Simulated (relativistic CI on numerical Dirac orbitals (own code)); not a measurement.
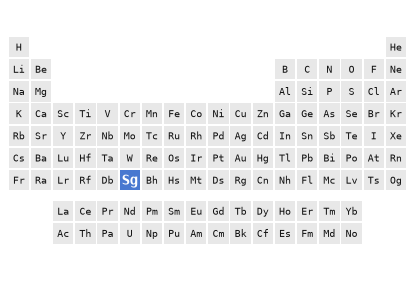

*The place of seaborgium in the periodic table.*

## Run report: Sg, relativistic CI calculation

System: Sg.
Method: Dirac-Coulomb-Breit CI, KLI orbitals optimised for each configuration, model QED (radiative potential, 1s self-energy scaled to tabulated hydrogen-like ionisation energies), numerical settings as typed (relativistic CI on numerical Dirac orbitals, in-house).

### Input
```
atom Sg  Z=106  charge=2  electrons=104
nucleus A=269  rms_radius_fm=5.9666
hamiltonian dirac-coulomb  breit=on  qed=on  c_scale=1
orbitals kli  potential=per-configuration
slater_scale 1
correlation none
mixing on
grid step=0.0125 r_max=323.6
scf mixing=0.4 start=green max_iterations=93 tolerance=2e-08 node_fill=0.05
configurations
  [Rn] 5f14 6d4 7s2
  [Rn] 5f14 6d3 7s2 7p
end
```

Hardware: 1 CPU thread, shared host.

The run was one of a batch that the task file lists, launched with:
```bash
python <driver script> task.json out
```

The program writes its results to a structured record and prints no log; tables and figures of this report are taken from that record.

### Outcome

```tsv
quantity	value
outcome	refused by the program
```

### What went wrong

One thing in this input was made wrong on purpose: charge. The program refused the input; the driver noted: configuration [Rn] 5f14 6d4 7s2 has 106 electrons, the ion has 104.
